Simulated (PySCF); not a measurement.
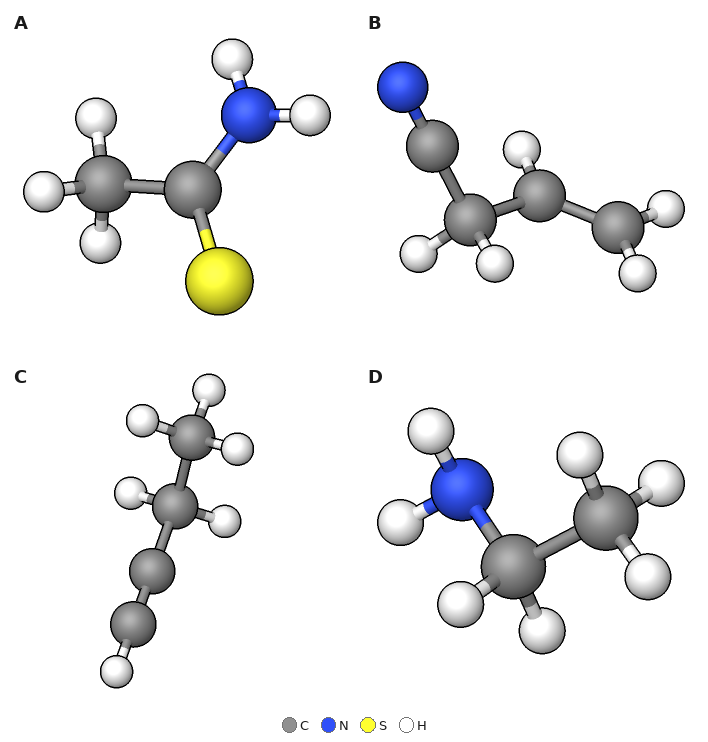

Simulated data, not a measurement (program: PySCF).

**Which panel belongs to which SMILES?**
(1) C#CCC
(2) CCN
(3) CC(N)=S
(4) C=CCC#N

A is (3), B is (4), C is (1), D is (2).

Timing: 4 timed runs behind this (inputs of 9 to 10 atoms) needed 6.4 to 19 s of wall time each, on one thread (processor not recorded).
